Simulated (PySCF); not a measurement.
# C$_{3}$H$_{8}$P (charge +1): core-level calculation

System: C$_{3}$H$_{8}$P, charge +1, SMILES C=C[PH2+]C.
Method: delta-SCF UKS SCAN, pcX-2 on the ionised atom, pcseg-1 elsewhere, spin-free X2C (PySCF 2.14.0).

It belongs to a series of runs on one base structure; here: nBu replaced by vinyl. Figures and captions count atoms from 1; the log counts them from 0 in places.

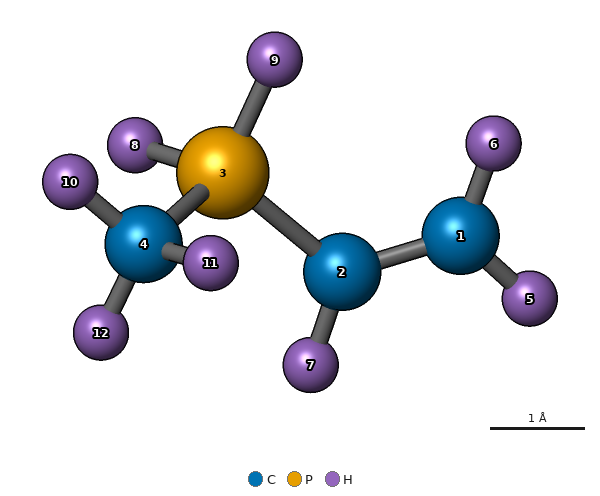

*The input geometry (ball-and-stick view, seen at a tilt; atoms are numbered from 1 in the order of the input).*

Bond lengths as drawn: C–C 1.33 Å, C–H 1.08 to 1.09 Å, C–P 1.79 to 1.80 Å and H–P 1.38 Å.

Input file
```
{"job": {"kind": "xps"}, "charge": 1, "multiplicity": 1}
C      2.115543    -0.609937    -0.197073
C      1.006891    -0.390497     0.499358
P     -0.633538    -0.443831    -0.214346
C     -1.567284     1.066804     0.089661
H      3.085212    -0.565937     0.272352
H      2.107520    -0.839615    -1.251313
H      1.032816    -0.159358     1.558993
H     -1.335353    -1.506527     0.310707
H     -0.537285    -0.689495    -1.563898
H     -2.567207     0.986065    -0.339881
H     -1.050599     1.918962    -0.356385
H     -1.655518     1.232680     1.165799
```

The first line tells a small driver script what to run in PySCF; the rest is the geometry in Å.

Launched with:
```bash
OMP_NUM_THREADS=1 python <driver script> task.json out
```

The program's output
```
ground state, core basis on atom 0 (C), 131 functions
  cycle   1  E = -460.86528053  |g| = 4.10e-01
  cycle   2  E = -460.82254598  |g| = 5.48e-01
  cycle   3  E = -460.90881157  |g| = 8.92e-02
  cycle   4  E = -460.91044259  |g| = 4.65e-02
  cycle   5  E = -460.91101433  |g| = 7.88e-03
  cycle   6  E = -460.91103390  |g| = 2.84e-03
  cycle   7  E = -460.91103418  |g| = 9.94e-04
  cycle   8  E = -460.91103427  |g| = 1.53e-04
  E(ground) = -460.93831875 Eh
hole in C 1s of atom 0
  cycle   1  E = -449.45927629  |g| = 1.50e+00
  cycle   2  E = -448.65709227  |g| = 1.85e+00
[... 11 cycles left out ...]
  E(ion) = -450.06225673 Eh   <S^2> = 0.8410   hole on atom = 1.000   binding energy = 295.953 eV
ground state, core basis on atom 1 (C), 131 functions
[... 5 cycles left out ...]
  E(ground) = -460.93960300 Eh
hole in C 1s of atom 1
[... 11 cycles left out ...]
  E(ion) = -450.05536866 Eh   <S^2> = 0.7878   hole on atom = 1.000   binding energy = 296.175 eV
ground state, core basis on atom 2 (P), 142 functions
[... 6 cycles left out ...]
  E(ground) = -461.02600016 Eh
hole in P 1s of atom 2
[... 10 cycles left out ...]
  E(ion) = -381.72987696 Eh   <S^2> = 0.7520   hole on atom = 1.000   binding energy = 2157.757 eV
hole in P 2p of atom 2
[... 10 cycles left out ...]
  E(ion) = -455.71891085 Eh   <S^2> = 0.7538   hole on atom = 1.002   binding energy = 144.413 eV
  2p3/2 = 144.100 eV   2p1/2 = 144.987 eV
ground state, core basis on atom 3 (C), 131 functions
[... 6 cycles left out ...]
  E(ground) = -460.93655503 Eh
hole in C 1s of atom 3
  cycle   1  E = -449.45385562  |g| = 1.50e+00
  cycle   2  E = -448.56855125  |g| = 1.88e+00
  cycle   3  E = -449.90898866  |g| = 4.41e-01
  cycle   4  E = -449.96300518  |g| = 2.85e-01
  cycle   5  E = -450.01176020  |g| = 8.42e-02
  cycle   6  E = -450.01452876  |g| = 4.99e-02
  cycle   7  E = -450.01589292  |g| = 5.88e-03
  cycle   8  E = -450.01591764  |g| = 1.95e-03
  cycle   9  E = -450.01592114  |g| = 7.21e-04
  cycle  10  E = -450.01592120  |g| = 2.58e-04
  E(ion) = -450.04305433 Eh   <S^2> = 0.7680   hole on atom = 1.000   binding energy = 296.427 eV
```

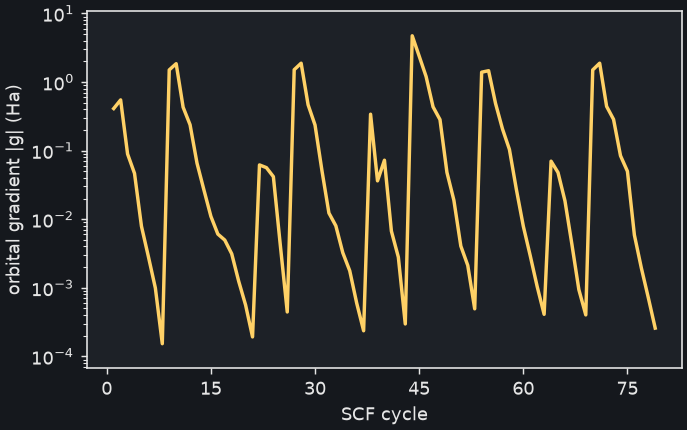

*Convergence of the self-consistent field: orbital gradient |g| against the SCF cycle.*

All cycles printed in the log are drawn one after another.

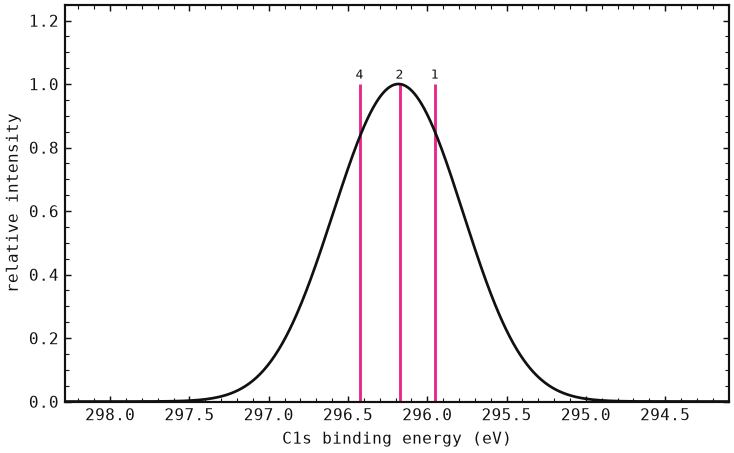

*C1s binding energies by ΔSCF of the atoms computed, labelled by atom number, with a Gaussian envelope of 0.8 eV full width.*

They run from 295.95 eV (atom 1) to 296.43 eV (atom 4).

Results in brief

| quantity | value |
| --- | --- |
| outcome | converged |
| hardware | 1 CPU thread, shared host |
| wall time | 51 s |
| peak memory | 0.42 GiB |

Hardware: one thread of Arm Neoverse N1. The machine was shared with other jobs.
